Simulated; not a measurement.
# C$_{11}$H$_{11}$W (WCp(C6H6)) (doublet): what the fields show

The calculation's input:

```
crystal:
  periodic: [false, false, false]
  atoms:
    - {symbol: W, position_ang: [0.000761, -0.003583, 0.024460]}
    - {symbol: C, position_ang: [1.213750, 0.105876, 1.998920]}
    - {symbol: C, position_ang: [0.472994, -1.128168, 1.997240]}
    - {symbol: C, position_ang: [-0.929381, -0.804765, 1.993643]}
    - {symbol: C, position_ang: [-1.055188, 0.628772, 1.991749]}
    - {symbol: C, position_ang: [0.269086, 1.191522, 1.995687]}
    - {symbol: H, position_ang: [2.306128, 0.201599, 2.021953]}
    - {symbol: H, position_ang: [0.902053, -2.137326, 2.018701]}
    - {symbol: H, position_ang: [-1.756872, -1.524477, 2.011579]}
    - {symbol: H, position_ang: [-1.995688, 1.193108, 2.007568]}
    - {symbol: H, position_ang: [0.515562, 2.260177, 2.015390]}
    - {symbol: C, position_ang: [0.495793, 1.357656, -1.684788]}
    - {symbol: C, position_ang: [1.424292, 0.253952, -1.686869]}
    - {symbol: C, position_ang: [0.932923, -1.101049, -1.695468]}
    - {symbol: C, position_ang: [-0.486005, -1.353603, -1.701887]}
    - {symbol: C, position_ang: [-1.413609, -0.251025, -1.701416]}
    - {symbol: C, position_ang: [-0.923636, 1.103746, -1.692910]}
    - {symbol: H, position_ang: [0.868787, 2.390277, -1.640720]}
    - {symbol: H, position_ang: [2.505315, 0.446456, -1.642567]}
    - {symbol: H, position_ang: [1.638831, -1.942314, -1.654017]}
    - {symbol: H, position_ang: [-0.860072, -2.386183, -1.663909]}
    - {symbol: H, position_ang: [-2.494822, -0.444458, -1.662100]}
    - {symbol: H, position_ang: [-1.631003, 1.943811, -1.650249]}
basis:
  gaussian: {orbitals: def2-TZVP, initial_orbitals: start.molden}
magnetization: {spin_polarized: true, initial_magnetization: 1}
hamiltonian: {xc: pbe0, dispersion: d4}
scf: {omitted_lower_state_checks: [starts]}
output: {orbitals: {seedname: orbitals}}
```

Launched as:

```sh
dft run in.yaml --threads 4 --pin off --events-out ev --progress --plain --max-ram 6963MiB
```

Geometry: PBE-D4/def2-SVP; core potentials replace the inner electrons of W.

Theory: UKS PBE0-D4/def2-TZVP.

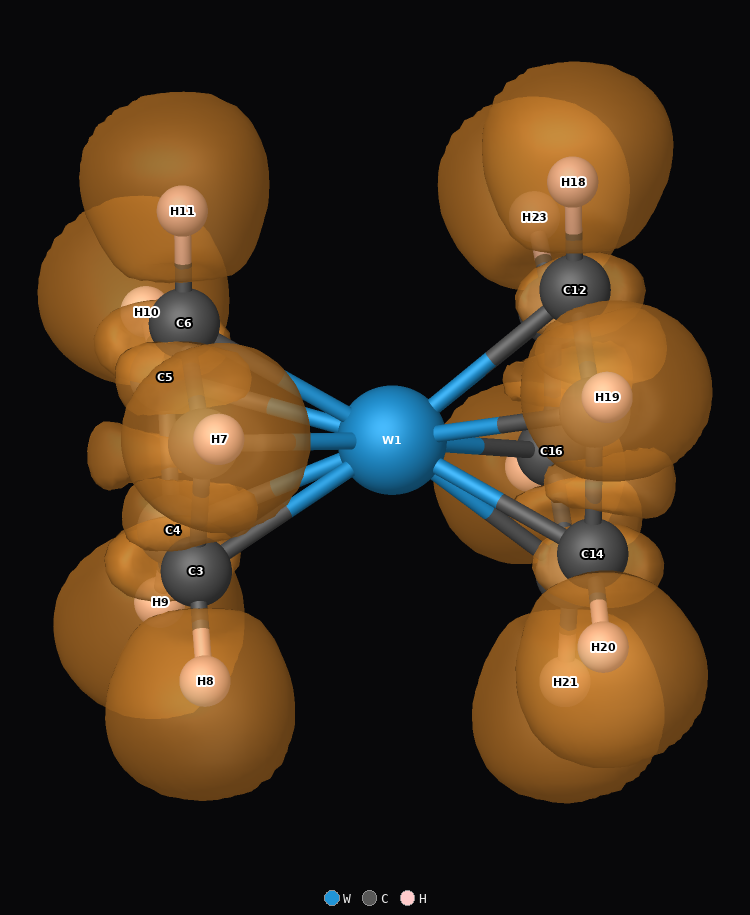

Figure 1. Isosurface of the electron localisation function at 0.8 (orange), seen at a tilt. Only the valence region is drawn (cores and ρ < 0.01 e/Å³ removed).

**What do the ELF domains correspond to?**

The ELF exceeds this value in eleven regions between bonded C–C atoms (shared pairs) and eleven regions around hydrogen nuclei. Profiles from the grid: C–C (1.44 Å): the ELF peaks at about 0.95 between the atoms (a covalent bond). C–W (2.24 Å): the ELF peaks at about 0.70 in the valence shell of C, 0.7 Å from its nucleus, and is about 0.20 at the midpoint.

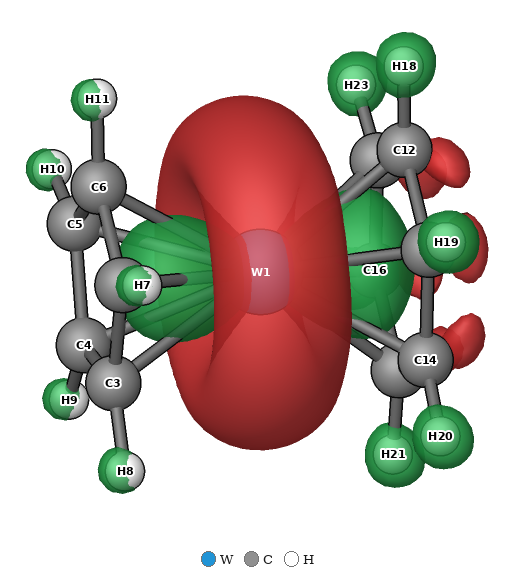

Figure 2. The LUMO (β) at ±0.08 Å⁻³ᐟ² (green and red are the two phases), seen at a tilt.

**Where does this orbital lie, and at what energy?**

By Hirshfeld shares it lies mainly on W1 (about 65 %). Its energy is −1.59 eV.

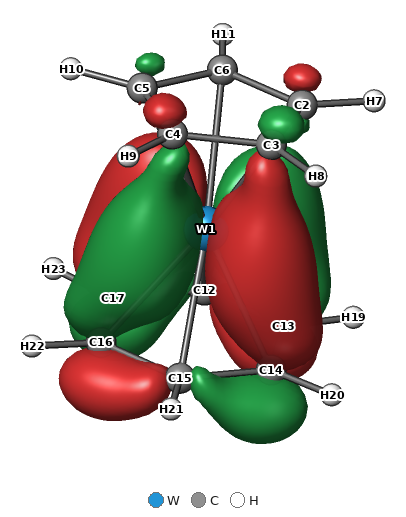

Figure 3. The HOMO−1 (α) at ±0.1 Å⁻³ᐟ² (green and red are the two phases), seen at an oblique angle.

**Describe this orbital and give its energy.**

It lies mainly on W1 (about 50 %), C17 (about 5 %) and C14 (about 5 %). Its energy is −5.27 eV.

Run time: the PBE0-D4/def2-TZVP single point behind this (23 atoms in its input) took 86 s (wall time) on 4 threads of Intel Xeon at 2.5 GHz. The host was shared, and the program was a development build.
